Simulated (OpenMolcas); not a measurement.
**C5H9NO (N-methylpyrrolidone (NMP)): levels of theory compared**

Aim: a comparison of 5 runs (BLYP/6-31G*, PBE/6-31G*, SVWN5/6-31G*, TPSS/6-31G*, r2SCAN/6-31G*) of C5H9NO (N-methylpyrrolidone (NMP)). 

Program for the calculation: OpenMolcas 26.06.

1 further run of the same task is left out (set aside as unsound or not needed).

**1. The structure to begin with**

C5H9NO: 16 atoms, total charge 0, spin state singlet. SMILES: `CN1CCCC1=O`. The shape is that of a PBE0-D4/def2-TZVP optimisation. This is one conformer, not always the lowest.

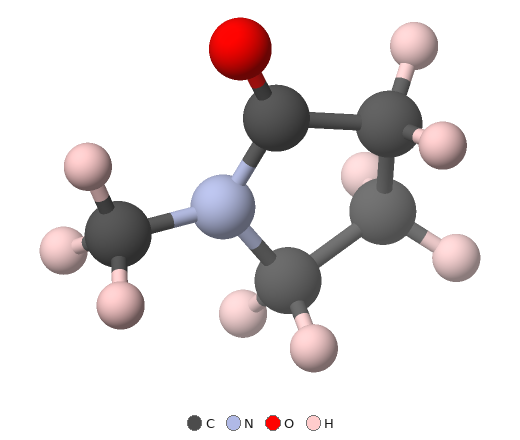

Viewed from a chosen angle; carbon dark grey, nitrogen light blue, oxygen red, hydrogen pink.

**2. Energy and forces at BLYP/6-31G(d) (spherical functions) (run 1)**

job.input

```
* C5H9NO Kohn-Sham DFT
>>> EXPORT MOLCAS_PRINT=2

&GATEWAY
  BasLib = $CurrDir
  Coord
  16
  angstrom
  C       -0.441180      -1.714950      -1.181340
  N       -0.155430      -0.517020      -0.450170
  C        0.883280      -0.449300       0.547320
  C        0.944530       1.040880       0.890770
  C       -0.456630       1.545550       0.568860
  C       -0.985660       0.561950      -0.457270
  O       -1.975570       0.686800      -1.144780
  H       -1.291970      -1.514500      -1.832080
  H        0.416840      -2.016470      -1.789490
  H       -0.694990      -2.542020      -0.508100
  H        0.625200      -1.062180       1.423320
  H        1.829820      -0.828310       0.150620
  H        1.675140       1.532150       0.244480
  H        1.245770       1.212450       1.924020
  H       -0.495200       2.561620       0.178100
  H       -1.123940       1.503340       1.435720
  Basis = 6-31Gs
  Group = NoSym

&SEWARD
  GridInput
  Grid=UltraFine
  End of Grid

&SCF
  KSDFT = BLYP
  Thresholds = 1e-10 1e-07 1e-07 1e-05
  PrOrbitals = 1

&ALASKA
```

The basis set 6-31G* is read from a file made from the Basis Set Exchange's data (not shown).

Launch:

```console
$ export MOLCAS_MEM=1860
$ pymolcas job.input > job.log
```

The log of the run:

```text
--- Start Module: gateway ---
[...]
--- Stop Module: gateway /rc=_RC_ALL_IS_WELL_ ---
[...]
      Basis functions          116
[...]
--- Start Module: scf ---
[...]
       Convergence after  17 Iterations
[...]
::    Total KS-DFT energy                            -325.7890055273
[...]
      Total spin, S                                     0.0000000000
[...]
      Total electronic charge=   54.000000
      Total            charge=   -0.000000
[...]
      Dipole Moment (debye):
      Origin of the operator (angstrom)=   -0.3254    0.1453   -0.1914
                   X=  2.8620E+00               Y= -1.1051E+00               Z=  1.7646E+00           Total=  3.5392E+00
      Quadrupole Moment (debye*angstrom):
[...]
 *              Molecular gradients               *
 **************************************************
  Irreducible representation: a
 ------------------------------------------------------------------------------------------
                              X                       Y                       Z
 ------------------------------------------------------------------------------------------
  C1                1.55750317245185E-03    7.04596635232413E-03    4.59302001242090E-03
  N2               -7.00171272532879E-03    9.01424706960530E-03    2.69353631943892E-03
  C3               -7.20615215972042E-03    5.68741084615354E-03   -4.54343303241878E-03
  C4               -5.82096560908685E-03   -5.45644906025622E-03   -4.09298814914294E-03
  C5                2.32036116683276E-03   -7.07500854676368E-03   -4.18970893916093E-03
  C6               -8.84890456414666E-03   -7.44707480469931E-03   -9.57902202698957E-03
  O7                3.26268885972993E-02   -4.49334197035789E-03    2.24661517275226E-02
  H8                5.21617922231510E-03   -1.24305871761732E-03    3.92124023498663E-03
[...]
```

Run time: 86 s. Hardware: 1 thread of Intel Xeon 6975P-C (Granite Rapids), shared host; peak memory 0.71 GiB.

**3. Energy and gradient at PBE/6-31G(d) (spherical functions) (run 2)**

struct.xyz

```xyz
16

C     -0.441180    -1.714950    -1.181340
N     -0.155430    -0.517020    -0.450170
C      0.883280    -0.449300     0.547320
C      0.944530     1.040880     0.890770
C     -0.456630     1.545550     0.568860
C     -0.985660     0.561950    -0.457270
O     -1.975570     0.686800    -1.144780
H     -1.291970    -1.514500    -1.832080
H      0.416840    -2.016470    -1.789490
H     -0.694990    -2.542020    -0.508100
H      0.625200    -1.062180     1.423320
H      1.829820    -0.828310     0.150620
H      1.675140     1.532150     0.244480
H      1.245770     1.212450     1.924020
H     -0.495200     2.561620     0.178100
H     -1.123940     1.503340     1.435720
```

run.inp

```
&GATEWAY
BasLib
$CurrDir
Coord
struct.xyz
Basis
6-31Gs
Group
NoSym
&SEWARD
GridInput
Grid=UltraFine
End of Grid
&SCF
KSDFT
PBE
Thresholds
1e-10 1e-07 1e-07 1e-05
PrOrbitals
0
&ALASKA
```

The basis set 6-31G* is read from a file made from the Basis Set Exchange's data (not shown).

Launch:

```console
$ export MOLCAS_MEM=1860
$ pymolcas run.inp > run.log
```

The log of the run:

```text
--- Start Module: gateway ---
[...]
--- Stop Module: gateway /rc=_RC_ALL_IS_WELL_ ---
[...]
      Basis functions          116
[...]
--- Start Module: scf ---
[...]
       Convergence after  17 Iterations
[...]
::    Total KS-DFT energy                            -325.5286072714
[...]
      Total spin, S                                     0.0000000000
[...]
      Total electronic charge=   54.000000
      Total            charge=   -0.000000
[...]
      Dipole Moment (debye):
      Origin of the operator (angstrom)=   -0.3254    0.1453   -0.1914
                   X=  2.8724E+00               Y= -1.1308E+00               Z=  1.7768E+00           Total=  3.5618E+00
      Quadrupole Moment (debye*angstrom):
[...]
 *              Molecular gradients               *
 **************************************************
  Irreducible representation: a
 ------------------------------------------------------------------------------------------
                              X                       Y                       Z
 ------------------------------------------------------------------------------------------
  C1               -4.24816412048667E-04    1.85813578700511E-03    5.64409870833948E-04
  N2               -7.28628156091382E-03    8.78934102697126E-03    1.17063641540049E-03
  C3               -2.42292888612994E-03    1.47799197868448E-03   -1.50692331876012E-03
  C4               -6.57437543896577E-04   -2.17684151802722E-03   -1.31546712501329E-03
  C5               -1.30402599811841E-03   -1.64236823534303E-03   -2.33588405993856E-03
  C6               -9.49779399082162E-03   -6.49949839479058E-03   -9.64555324758987E-03
  O7                2.81480776655485E-02   -3.41842250988122E-03    1.95783203680655E-02
  H8                6.06090842893492E-03   -2.12183588319387E-03    4.22457626332706E-03
[...]
```

Run time: 84 s. Hardware: 1 thread of Intel Xeon 6975P-C (Granite Rapids), shared host; peak memory 0.71 GiB.

Runs 3 to 4 aren't shown in full; the table further down has their settings and results.

**4. Energy and gradient at r2SCAN/6-31G(d) (spherical functions) (run 5)**

struct.xyz is that of step 3.

mol.input

```
>>> EXPORT MOLCAS_PRINT=2

&gateway
 baslib=$CurrDir
 coord=struct.xyz
 basis=6-31Gs
 group=NoSym

&seward
 gridinput
 Grid=UltraFine
 End of Grid

&scf
 ksdft=2
 1.0 MGGA_X_R2SCAN
 1.0 MGGA_C_R2SCAN
 thresholds=1e-10 1e-07 1e-07 1e-05
 prorbitals=1 2

&alaska
```

The basis set 6-31G* is read from a file made from the Basis Set Exchange's data (not shown).

Launch:

```console
$ export MOLCAS_MEM=1860
$ pymolcas mol.input > mol.log
```

The log of the run:

```text
--- Start Module: gateway ---
[...]
--- Stop Module: gateway /rc=_RC_ALL_IS_WELL_ ---
[...]
      Basis functions          116
[...]
--- Start Module: scf ---
[...]
       Convergence after  16 Iterations
[...]
::    Total KS-DFT energy                            -325.7479118174
[...]
      Total spin, S                                     0.0000000000
[...]
      Total electronic charge=   54.000000
      Total            charge=   -0.000000
[...]
      Dipole Moment (debye):
      Origin of the operator (angstrom)=   -0.3254    0.1453   -0.1914
                   X=  2.9938E+00               Y= -1.1448E+00               Z=  1.8711E+00           Total=  3.7114E+00
      Quadrupole Moment (debye*angstrom):
[...]
 *              Molecular gradients               *
 **************************************************
  Irreducible representation: a
 ------------------------------------------------------------------------------------------
                              X                       Y                       Z
 ------------------------------------------------------------------------------------------
  C1                6.57403019780456E-04    3.40837167350561E-03    1.85906235489730E-03
  N2               -4.60968134601147E-03    4.55346129676570E-03    1.09406807114087E-03
  C3               -3.10208561928604E-03    3.08390765640754E-03   -2.40128276122231E-03
  C4               -2.17921680458666E-03   -2.78791363068143E-03   -1.26397750682372E-03
  C5                3.93533596479138E-04   -1.87526735479437E-03   -1.95824934789757E-03
  C6               -5.31923925610123E-03   -4.26978351709595E-03   -5.50674514118299E-03
  O7                1.70713325667435E-02   -1.95604400390259E-03    1.18820949899145E-02
  H8                2.16820145620966E-03   -1.35934055630205E-03    1.26258263821377E-03
[...]
```

It took 1.8 min on 1 thread of Intel Xeon 6975P-C (Granite Rapids), shared host; peak memory 0.71 GiB.

**5. Overview of the runs**

```
run                                level  energy (Eh)  dipole moment (D)  HOMO energy (eV)  LUMO energy (eV)  wall time
  1    BLYP/6-31G* (spherical functions)  -325.789006               3.54             -4.92              0.42       86 s
  2     PBE/6-31G* (spherical functions)  -325.528607               3.56             -5.08              0.27       84 s
  3   SVWN5/6-31G* (spherical functions)  -323.132968               3.65             -5.23              0.08       63 s
  4    TPSS/6-31G* (spherical functions)  -325.990843               3.63             -5.18              0.40    1.8 min
  5  r2SCAN/6-31G* (spherical functions)  -325.747912               3.71             -5.47              0.45    1.8 min
```

**6. Summary of results**

| quantity | value |
| --- | --- |
| run 5: total energy | -325.74791 Eh |
| run 5: dipole moment | 3.71 D |
| run 5: HOMO energy | -5.47 eV |
| run 5: LUMO energy | 0.45 eV |
| run 5: HOMO–LUMO gap | 5.92 eV |
| run 5: largest force on an atom | 1.074 eV/Å |

**Reading.** The dipole moment (its size) runs from 3.54 D (BLYP/6-31G*) to 3.71 D (r2SCAN/6-31G*). The HOMO–LUMO gap runs from 5.31 eV (SVWN5/6-31G*) to 5.92 eV (r2SCAN/6-31G*). Totals of different functionals can't be ranked against each other. All runs together took 7.5 min, the longest 1.8 min.
